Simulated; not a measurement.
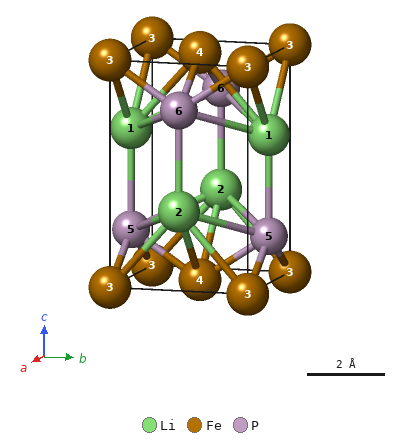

Fig. 1: The structure as given in the input (ball-and-stick view of the cell of the calculation, seen slightly off an axis; atoms are numbered from 1 in the order of the input).

**LiFeP: single-point calculation**

LiFeP (P4/nmm, 6 atoms in the cell), computed with DFT, PBE, plane waves, PAW, no spin polarisation.

The structure was built on a prototype by a generator; it need not be a known phase. The geometry comes from this level: r2scan-rvv10 (a point of a series of volumes). Figures and captions count atoms from 1; the log counts them from 0 in places.

The program's output:
```
Warning: basis.ecutwfc = 260 eV is below the records' recommended 420 eV, and the density's cutoff is lower with it unless basis.ecutrho_ratio is high enough to keep the records' density cutoff: compare with a run at a higher cutoff
scf.n_extra_bands = 5 over 24 filled bands (N_el = 48.0): the run solves 29 bands
Engine: dft, x86_64-unknown-linux-gnu
Pseudopotentials: kind: paw
Pseudopotential: Li, paw, valence charge 3, recommended cutoff 420 eV (normal), Li.paw
Pseudopotential: Fe, paw, valence charge 16, recommended cutoff 420 eV (normal), Fe.paw
Pseudopotential: P, paw, valence charge 5, recommended cutoff 420 eV (normal), P.paw
Functional definition: PBE
  parameter kappa = 0.804
  parameter beta = 0.06672455060314922
  exchange = pbe_x(kappa = kappa, mu = beta*pi^2/3)
  correlation = pbe_c(beta = beta)
Crystal: 6 atoms, lattice volume = 87.161 Å³
Basis set: ecut = 260 eV, 811 PW (Γ), exchange–correlation on 40×40×64 points (8 copies of the dense FFT grid, shifted against one another)
Bands: 29, of which v1, the nominal top of the filled ones, is band 24 counted from 1 (23 counted from 0)
Symmetry: 16 space group operations
Space group: P4/nmm (ITA 129), of the structure as read, at distance tolerance 4.4e-5 Å
k-points: 12 of 32
Non-local potential: Li, projectors of the file, l = 0: 3, l = 1: 2, l = 2: 1
Non-local potential: Fe, projectors of the file, l = 0: 3, l = 1: 2, l = 2: 3, l = 3: 1
Non-local potential: P, projectors of the file, l = 0: 2, l = 1: 2, l = 2: 2
PAW form: soft (Blöchl's): semilocal exchange-correlation on the pseudo side does not see the compensation charge
PAW one-centre angular grid: Li, 110 points (default); XC on 64 Gauss nodes
PAW one-centre angular grid: Fe, 590 points (default); XC on 64 Gauss nodes
PAW one-centre angular grid: P, 110 points (default); XC on 64 Gauss nodes
Initial density: superposition of atomic densities (neutral atoms: chi_scale 0, normalization atom), corrected by the library's trained network
Initial wavefunctions: pseudopotential atomic-orbital guess
Functional: x = pbe(κ = 0.804, μ = 0.2195149727645171), c = pbe(β = 0.06672455060314922)
SCF iter   1: F=—  HF=-10881.501974 eV  |F-HF|=—  |Δ(HF+E_count)|=         —  Δρ=2.25e-2  dr2=2.75e-1  ethr=1.77e-3  ⟨swp⟩=6.7  Hψ=1487  notcnv=0
preconditioner: auto → Resta (q_TF=auto, 2.470 Å⁻¹)  ε∞=16.1  [insulator: Δε(μ)=0.101 eV  Ē_g=5.422 eV  σ=0.020 eV  W_gap=0.61  n_scr=20 (ndim 8)  ℏωp=21.0 eV  f_vac=0.007  D(μ)=2.19/eV (n_scr^D=16)  ε∞_Penn≈16.1]
SCF iter   2: F=—  HF=-10881.331690 eV  |F-HF|=—  |Δ(HF+E_count)|=   1.70e-1  Δρ=1.11e-2  dr2=8.09e-2  ethr=5.74e-4  ⟨swp⟩=2.2  Hψ=780  notcnv=0  defer=5
preconditioner: auto → Kerker (q_TF=auto, 2.470 Å⁻¹)  [metal: Δε(μ)=0.034 eV  Ē_g=5.369 eV  σ=0.020 eV  W_gap=0.40  n_scr=20 (ndim 8)  ℏωp=21.0 eV  f_vac=0.005  D(μ)=2.94/eV (n_scr^D=20)]
SCF iter   3: F=—  HF=-10881.310288 eV  |F-HF|=—  |Δ(HF+E_count)|=   2.14e-2  Δρ=8.38e-3  dr2=5.23e-2  ethr=1.69e-4  ⟨swp⟩=2.7  Hψ=542  notcnv=0  defer=6
SCF iter   4: F=—  HF=-10881.300897 eV  |F-HF|=—  |Δ(HF+E_count)|=   9.39e-3  Δρ=1.62e-3  dr2=2.75e-3  ethr=1.09e-4  ⟨swp⟩=2.0  Hψ=474  notcnv=0  defer=6
SCF iter   5: F=—  HF=-10881.300812 eV  |F-HF|=—  |Δ(HF+E_count)|=   8.47e-5  Δρ=6.44e-4  dr2=4.87e-4  ethr=5.74e-6  ⟨swp⟩=1.6  Hψ=364  notcnv=0  defer=6
SCF iter   6: F=—  HF=-10881.300772 eV  |F-HF|=—  |Δ(HF+E_count)|=   3.99e-5  Δρ=4.76e-4  dr2=1.15e-4  ethr=1.01e-6  ⟨swp⟩=2.0  Hψ=411  notcnv=0  defer=6
SCF iter   7: F=—  HF=-10881.300748 eV  |F-HF|=—  |Δ(HF+E_count)|=   2.40e-5  Δρ=6.84e-5  dr2=1.23e-5  ethr=2.39e-7  ⟨swp⟩=1.3  Hψ=353  notcnv=0  defer=6
SCF iter   8: F=—  HF=-10881.301531 eV  |F-HF|=—  |Δ(HF+E_count)|=   7.83e-4  Δρ=2.85e-5  dr2=9.04e-7  ethr=2.56e-8  ⟨swp⟩=2.1  Hψ=531  notcnv=0  defer=6
SCF iter   9: F=-10881.301532 eV  HF=-10881.301532 eV  |F-HF|=2.78e-9  |Δ(HF+E_count)|=   1.25e-7  Δρ=7.07e-6  dr2=4.22e-8  ethr=2.08e-10  ⟨swp⟩=6.5  Hψ=1600  notcnv=0
SCF 1 converged in 9 iterations: F = -10881.301532 eV  dr2 = 4.22e-8
  greatest PAW one-centre occupation: 1.010 electrons in one spin orbital (limit 2), on the Fe atom at site 3 (counted from 0), in its partial waves of l = 1
SCF converged after 9 iterations
Free energy (F): -10881.301532 eV
Harris-Foulkes:  -10881.301532 eV  (|F-HF|=2.78e-9)
Internal energy: -10881.297804 eV  (E = F + TS)
E sigma→0 (E₀):  -10881.299668 eV
Entropy (-TS):   -0.003728 eV (-0.621 meV/atom)
Fermi energy:    8.822206 eV
--- Per-component energies (eV) ---
  E_band       = -847.888391
  E_kinetic    = 903.570880
  E_local      = -8471.048791  (includes V_loc(G=0)·N_el)
  E_nonlocal   = 467.637094
  E_hartree    = 3707.030009
  E_xc         = -382.507886
  E_vxc        = -455.856512  (∫ρ·V_xc dr)
  E_paw        = -3944.735440  (= ΣΔE_a)
  E_vpaw       = -706.279849  (= ΣTr[D̂ρ^β])
  E_aug_tail   = 0.010546  (compensation charges beyond the density's cutoff)
  E_ewald      = -3161.254217
  E_smearing   = -0.003728  (= −TS)
  E_closure    = -0.000000  (closes the sum)
  Σ components = -10881.301532   (vs F -10881.301532, Δ=0.00e0)
--- Forces (eV/Å), atoms counted from 1 ---
  atom   1  Li     0.00000000     0.00000000     0.14679366
  atom   2  Li     0.00000000     0.00000000    -0.14679366
  atom   3  Fe     0.00000000     0.00000000     0.00000000
  atom   4  Fe     0.00000000     0.00000000    -0.00000000
  atom   5  P      0.00000000     0.00000000    -0.56959151
  atom   6  P      0.00000000     0.00000000     0.56959151
  max |Σ_I F_I| component: 0.00e0 eV/Å
--- Stress (GPa, compression-positive) ---
       -6.796683       0.000000       0.000000
        0.000000      -6.796683       0.000000
        0.000000       0.000000      -6.085844
  P = ⅓ Tr σ = -6.5597 GPa (-65.597 kbar)
--- Band table (eV; the first three rows and the last of 12) ---
  k-point 0: bands = ["-78.1903", "-78.1595", "-44.2594", "-44.2594", "-44.1944", "-44.1944", "-44.0506", "-44.0276", "-37.5764", "-37.5698", "-3.2585", "-1.5191", "3.5195", "4.5930", "5.2607", "5.2607", "6.0541", "6.0541", "6.2296", "8.0956", "8.1438", "8.8431", "8.8431", "8.8496", "9.7625", "10.6381", "11.6818", "11.6818", "12.0809"]
  k-point 1: bands = ["-78.1909", "-78.1555", "-44.2455", "-44.2455", "-44.1987", "-44.1987", "-44.0506", "-44.0147", "-37.5748", "-37.5695", "-3.1416", "-1.7644", "4.0377", "4.5923", "5.1961", "5.1961", "6.2016", "6.2016", "6.2255", "8.2043", "8.5561", "8.8069", "8.8148", "8.9511", "8.9511", "9.7589", "11.0600", "11.0600", "13.2033"]
  k-point 2: bands = ["-78.1858", "-78.1680", "-44.2835", "-44.2695", "-44.2177", "-44.2050", "-44.0400", "-44.0210", "-37.5768", "-37.5713", "-2.8370", "-1.5096", "3.9143", "4.4873", "4.7582", "5.3071", "5.3714", "5.9601", "6.5833", "7.8738", "8.1763", "8.4082", "8.4211", "8.4293", "9.8383", "10.1416", "10.2742", "11.5292", "13.0308"]
  k-point 11: bands = ["-78.1754", "-78.1754", "-44.3012", "-44.3012", "-44.1832", "-44.1832", "-44.0332", "-44.0332", "-37.5732", "-37.5732", "-1.2791", "-1.2791", "3.4031", "3.4031", "5.1175", "5.1175", "6.1845", "6.1845", "6.9152", "6.9152", "7.1644", "7.1644", "7.9206", "7.9206", "8.5272", "8.5272", "9.9209", "9.9209", "13.8206"]
```

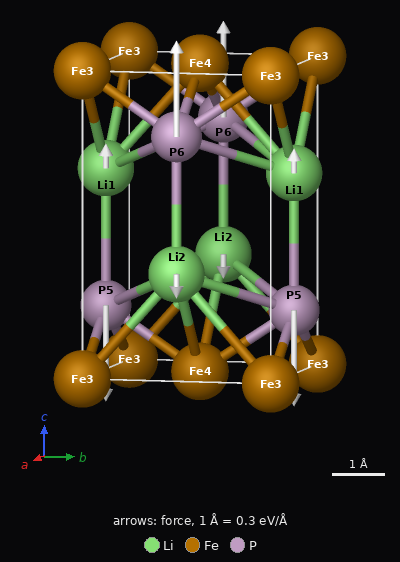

Fig. 2: Forces on the atoms as white arrows (ball-and-stick view of the cell of the calculation, seen slightly off an axis; atoms are numbered from 1 in the order of the input). The largest act on P5, P6 (0.57 eV/Å). 

This output came from the following input.

Input:
```yaml
crystal:
  lattice:
    - [3.7923822302, 0.0, 0.0]
    - [0.0, 3.7923822302, 0.0]
    - [0.0, 0.0, 6.0603529141]
  atoms:
    - { symbol: Li, position: [0.5, 0.0, 0.6518317504] }
    - { symbol: Li, position: [0.0, 0.5, 0.3481682496] }
    - { symbol: Fe, position: [0.0, 0.0, 0.0] }
    - { symbol: Fe, position: [0.5, 0.5, 0.0] }
    - { symbol: P, position: [0.5, 0.0, 0.2068194543] }
    - { symbol: P, position: [0.0, 0.5, 0.7931805457] }
kpoints:
  mp_grid: { grid: [4, 4, 2] }
hamiltonian:
  xc: pbe
scf:
  occupations: { method: fermi_dirac, width: 0.02 }
  n_extra_bands: 5
output:
  forces: true
  stress: true
  eigenvalues: true
basis:
  ecutwfc: 260
```

Command:
```bash
dft run input.yaml --threads 2 --pin off --max-ram 3686MiB --backend cpu --events-out ev --progress --plain --runs-dir out
```

Key numbers:

- outcome: converged
- space group (tolerance 0.01 Å): P4/nmm (129)
- electrons treated: 48
- free energy: −10881.3015 eV
- Fermi energy: 8.822 eV
- band gap: none (metallic)
- pressure: −6.56 GPa
- largest force (length of the vector): 0.570 eV/Å
- hardware: 2 threads of Intel Xeon (Sapphire Rapids), 64 GiB of memory available, shared host
- wall time: 0.57 s (CPU time 0.99 s)
- peak memory: 0.37 GiB

Notes:

The program warns: the cutoff is below the recommended one. The run has no spin polarisation, so a magnetic state may lie lower. The k-point mesh is coarse for a cell of this size, so the results may not be converged.
